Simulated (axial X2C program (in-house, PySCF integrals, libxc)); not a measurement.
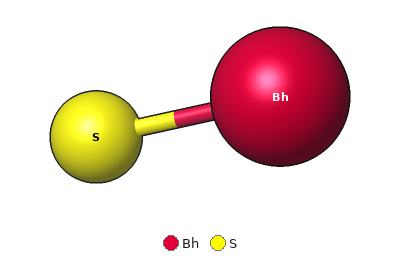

Fig. 1: The molecule at the reference distance of 2.111 Å.

Run report: BhS, relativistic diatomic calculation

System: BhS, single determinant with Ω = 5/2.
Method: HF, two-component X2C with atomic mean-field Coulomb and Gaunt terms, Bh dyall-cv3z, S dyall-av3z (cores contracted) (axial X2C program (in-house, PySCF integrals, libxc)).

## Input
```
{"zs": [107, 16], "q": 0, "bas": ["dyall-cv3z", "dyall-av3z"], "levels": ["PBE0", "HF", "BLYP"], "cc": true, "r0": 2.22, "thr": -1.0, "nmax": 90, "npts": 10, "nst": 2, "ntry": 6}
```

The line is the task of a batch: nuclear charges, charge, bases, the levels to run, a first guess of the distance and further settings. This report covers HF with spin-orbit coupling. The log is that of the reference distance 2.111 Å.

Hardware: 1 thread of Arm Neoverse V1, 24 GiB of memory available, shared host.

Launched within a batch (the task file carries these settings):
```bash
python <driver script> task.json out
```

## The program's output
```
two-component X2C + atomic mean field  HF
basis functions 283  fitting functions 1258  grid points 5080
iter        total energy     max residual
   1     -42096.758175627     3.09e+00
   2     -42096.817890924     2.10e-02
   3     -42096.822880744     3.45e-01
   4     -42096.829262943     1.94e-01
   5     -42096.843576223     1.95e-01
   6     -42096.849572876     2.89e-01
   7     -42096.856536858     1.99e-01
   8     -42096.859956512     4.51e-02
   9     -42096.861230247     8.03e-02
  10     -42096.862642309     5.84e-02
  11     -42096.863378091     1.22e-02
  12     -42096.863731707     1.66e-02
  13     -42096.863843300     8.82e-03
  14     -42096.863880181     1.55e-03
  15     -42096.863897785     3.92e-03
  16     -42096.863906214     2.62e-03
  17     -42096.863910204     7.66e-04
  18     -42096.863911951     7.88e-04
  19     -42096.863912569     6.66e-04
  20     -42096.863912750     2.20e-04
  21     -42096.863912806     6.20e-05
  22     -42096.863912828     1.14e-04
  23     -42096.863912838     4.96e-05
  24     -42096.863912842     4.25e-06
  25     -42096.863912843     1.92e-05
  26     -42096.863912844     9.19e-06
  27     -42096.863912844     1.06e-06
converged
one-electron -57574.18721774  Coulomb 15768.89708454  exact exchange -667.91952573  xc functional 0.00000000  nuclear repulsion 429.15745386  atomic mean-field constant -52.81170777
```

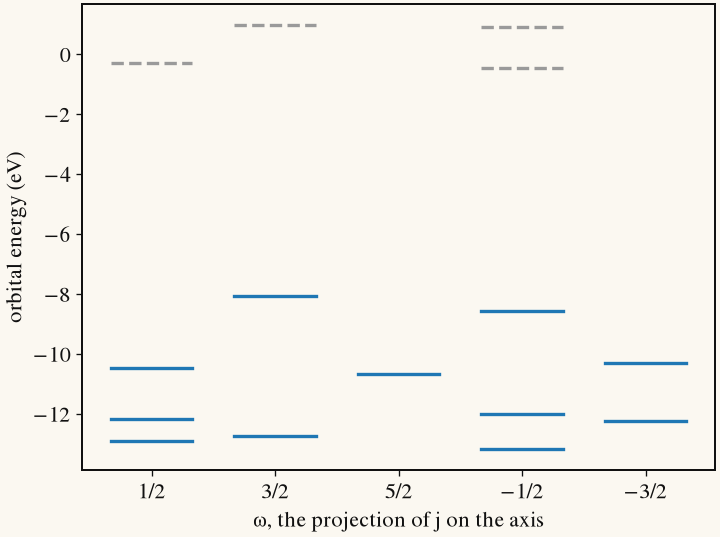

Fig. 2: Orbital energies near the frontier at 2.11 Å, filled (solid) and empty (dashed). The highest filled spinor (3/2; 46 % S p, 28 % Bh d) lies at −8.07 eV, the lowest empty one (−1/2; 50 % Bh s, 23 % Bh p) at −0.46 eV.

## Outcome

| quantity | value |
| --- | --- |
| outcome | not converged in a step after the SCF shown |
| wall time | 14 s |
| peak memory | 0.88 GiB |

## What went wrong

The SCF whose log is shown converged, but a later step did not. The run therefore gave no full result. Hartree–Fock lacks correlation, so it usually binds too weakly.
